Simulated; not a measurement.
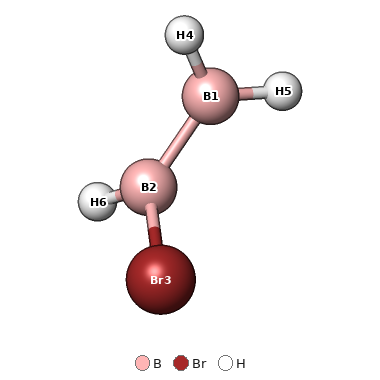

The system is B₂BrH₃ (SMILES BBBr) with the probe H2O; the picture shows it without the atoms that are moved over the map. The probe is moved over a plane parallel to the molecule's main plane, 3.12 Å above it. First axis: x of the probe's H atom. Second axis: y of the probe's H atom. Nothing is relaxed (molecule and probe rigid, the probe upright with H nearest the plane). The scan uses a 19 × 19 grid. Energies are in kcal/mol, from molecule and probe far apart, each relaxed in its own basis (no counterpoise correction). Method: RHF/def2-TZVP.

Range: x of the probe's H atom from −3.33 to 3.33 Å; y of the probe's H atom from −3.33 to 3.33 Å.

### What will the energy surface look like?

The lowest grid point is at x of the probe's H atom = −2.96 Å, y of the probe's H atom = 0.00 Å, −0.48 kcal/mol from molecule and probe far apart, each relaxed in its own basis (no counterpoise correction). No other kind of well shows on this grid. The highest grid point, x of the probe's H atom = 0.37 Å, y of the probe's H atom = 0.74 Å, lies 1.52 kcal/mol above the lowest. Fitted over the points near the minimum, the curvatures are about 0.0051 and 0.011 eV/Å² along the soft and the stiff direction.

```tsv
y of the probe's H atom ↓, x of the probe's H atom →	−2.96	−2.22	−1.48	−0.74	0.00	0.74	1.48	2.22	2.96
2.96	−0.02	0.05	0.15	0.25	0.31	0.32	0.29	0.24	0.19
2.22	−0.13	−0.02	0.18	0.42	0.56	0.55	0.45	0.34	0.26
1.48	−0.29	−0.15	0.18	0.62	0.91	0.86	0.62	0.41	0.28
0.74	−0.43	−0.30	0.08	0.62	1.02	0.95	0.63	0.37	0.23
0.00	−0.48	−0.40	−0.12	0.32	0.68	0.69	0.51	0.34	0.16
−0.74	−0.45	−0.44	−0.32	−0.05	0.22	0.32	0.38	0.36	0.14
−1.48	−0.39	−0.43	−0.40	−0.24	−0.03	0.09	0.15	0.15	0.02
−2.22	−0.30	−0.34	−0.33	−0.23	−0.08	0.00	0.01	−0.03	−0.06
−2.96	−0.21	−0.22	−0.20	−0.13	−0.04	0.00	0.00	−0.04	−0.05
```

The table holds every second grid line.

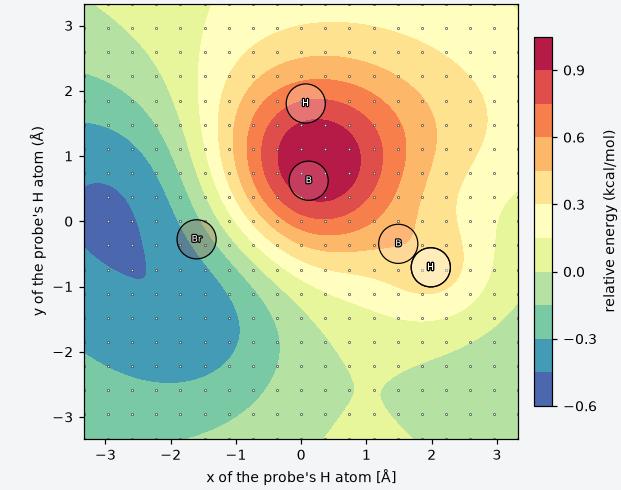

The picture shows filled contours, dots at the grid points, labelled circles for the molecule's atoms, projected on the plane. Between grid points the surface is interpolated.

Time for the 361 points that were run: 50 min on 1 thread of Arm Neoverse N1, with other jobs on the host.
